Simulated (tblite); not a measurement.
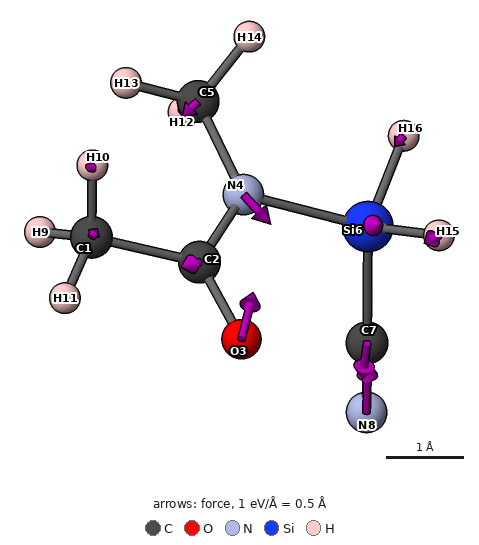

Starting geometry of C4H8N2OSi with the computed forces as purple arrows. A ball-and-stick model, seen from a free direction.

Level of theory: GFN2-xTB geometry optimisation, gas phase in tblite. 

Is this structure relaxed? If not, where do the atoms go?

It isn't relaxed: the largest force vector, on N8, is 1.74 eV/Å. The final displacements have little in common with the starting forces (cosine between the two patterns 0.13). The energy falls by 36.4 kJ/mol in 126 geometry steps. The largest move after the best rigid fit is that of H12, 0.95 Å. Largest moves by element: H 0.95 Å, O 0.44 Å, N 0.30 Å, C 0.25 Å, Si 0.19 Å. Some distances before and after: O3–Si6 2.929 → 2.400 Å, Si6–H15 1.492 → 1.451 Å, C2–N4 1.375 → 1.337 Å, C1–C2 1.525 → 1.496 Å. Among the angles between lasting bonds that change: C5–N4–Si6 116.4° → 130.0°, C2–N4–Si6 116.5° → 105.3°, O3–C2–N4 124.7° → 115.0°. Among other motions, groups turn about N4–C5 by about 55°.

Time and hardware: the GFN2-xTB geometry optimisation behind this (16 atoms in its input) took 1.5 s (wall time) on one thread of Arm Neoverse N1, with a peak memory of 0.18 GiB. The host was shared, so the time is rough.
